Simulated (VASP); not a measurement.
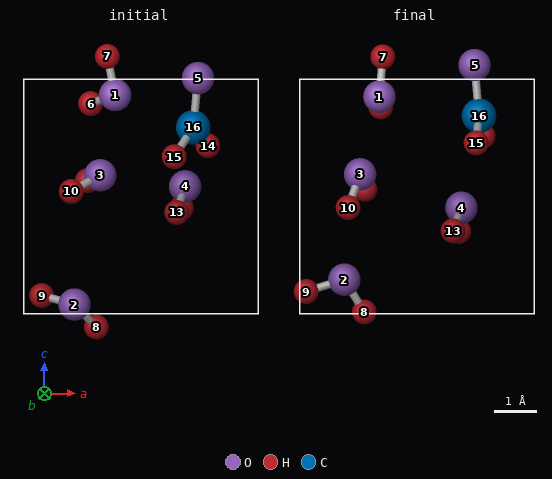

The structure of an amorphous cell of composition H₁₀CO₅ before (left) and after (right) a relaxation, at one scale.

The picture is a ball-and-stick view of the cell of the calculation, seen along the b axis.

The run lets the atoms move in a fixed cell.

All numbers below come from Kohn-Sham DFT of a periodic cell, r2SCAN with D3(BJ), VASP PAW PBE potentials, recommended (VASP 6.6.1).

Input file:
```
SYSTEM = H10CO5
ALGO = Normal
EDIFF = 1E-7
EDIFFG = -0.3
ENCUT = 520
IBRION = 2
ISIF = 2
ISMEAR = -1
ISTART = 1
IVDW = 12
LASPH = .TRUE.
LCHARG = .FALSE.
LMIXTAU = .TRUE.
LREAL = Auto
LWAVE = .FALSE.
METAGGA = R2SCAN
NELM = 100
NSW = 35
PREC = Accurate
SIGMA = 0.05
VDW_A1 = 0.49484001
VDW_A2 = 5.73083694
VDW_S6 = 1.0
VDW_S8 = 0.78981345
```

Run as
```bash
cat potpaw_PBE.64/O/POTCAR potpaw_PBE.64/H/POTCAR potpaw_PBE.64/C/POTCAR > POTCAR
cp INCAR.step1 INCAR
mpirun -np 1 vasp_gam > vasp.out
cp INCAR.step2 INCAR
mpirun -np 1 vasp_gam > vasp.out
```

Describe what moved and what it gained.

The relaxation stopped without meeting its thresholds, so the last structure isn't shown to be converged. The energy falls by 1.161 eV per cell of the calculation in 34 geometry steps. Largest force component: 0.82 eV/Å at the start, 0.46 eV/Å at the end. The largest move is that of an H atom, 0.74 Å roughly along [2 −1 1]. Largest moves by element: H 0.74 Å, O 0.69 Å, C 0.37 Å. The cell doesn't change. Near-neighbour distances that change, for instance: C–H 1.104 → 1.117 Å, C–O 1.220 → 1.228 Å, H–O 0.969 → 0.965 Å. Among the angles between lasting bonds that change: H–O–H 104.0° → 99.8°, H–O–H 104.0° → 106.8°, H–O–H 104.0° → 106.4°. At step 1 the optimiser overshot: the energy rose above the start, and later steps came back. It ran on 1 thread of Intel(R) Xeon(R) 6975P-C (Granite Rapids), on a shared host.

Limits of the set-up: the periodic images lie only 5.7 Å apart, so the values are limited by the cell's size.

Timing: the r2SCAN+D3(BJ) relaxation behind this (16 atoms in its input) lasted 30 min of wall time on one MPI rank of Intel Xeon 6975P-C (Granite Rapids). The machine was shared, so the time is rough.
